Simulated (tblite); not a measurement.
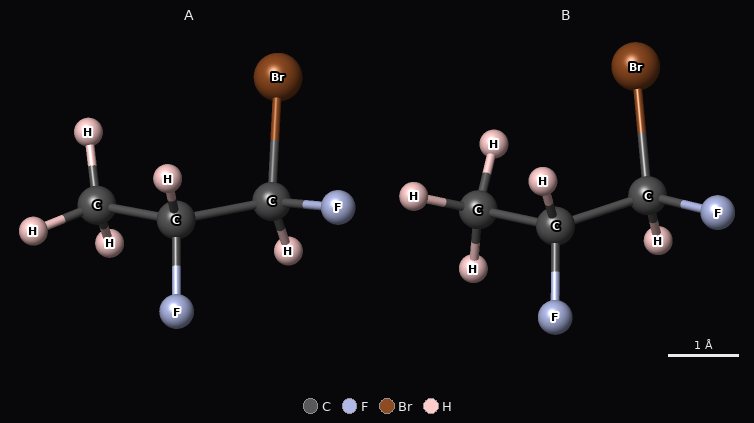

Two geometries of C3H5BrF2, drawn at one scale. One is the start of a relaxation, the other its converged end. Style: ball-and-stick. Shown at a tilt.

All numbers below come from tblite 0.8.0, GFN2-xTB geometry optimisation, gas phase. 

Which geometry has the lower energy?

Answer. Structure A is the relaxed one. An H atom moves most after the best rigid fit: 0.56 Å. By element the largest moves are H 0.56 Å, Br 0.46 Å, C 0.10 Å, F 0.10 Å. Near-neighbour distances that change, for instance: Br–C 1.921 → 1.951 Å, C–H 1.113 → 1.086 Å, C–F 1.374 → 1.350 Å, C–C 1.519 → 1.528 Å. Bond angles that change, for instance: F–C–C 113.5° → 106.1°, C–C–H 105.2° → 111.8°, F–C–Br 112.8° → 107.4°. Among other motions, groups turn about C–C by about 30°. Over 65 geometry steps the energy falls by 0.366 eV.

The GFN2-xTB geometry optimisation behind this (11 atoms in its input) needed 0.37 s (wall time) on one thread of Intel Xeon at 2.7 GHz, with a peak memory of 0.18 GiB. The host was shared, so the time is rough.
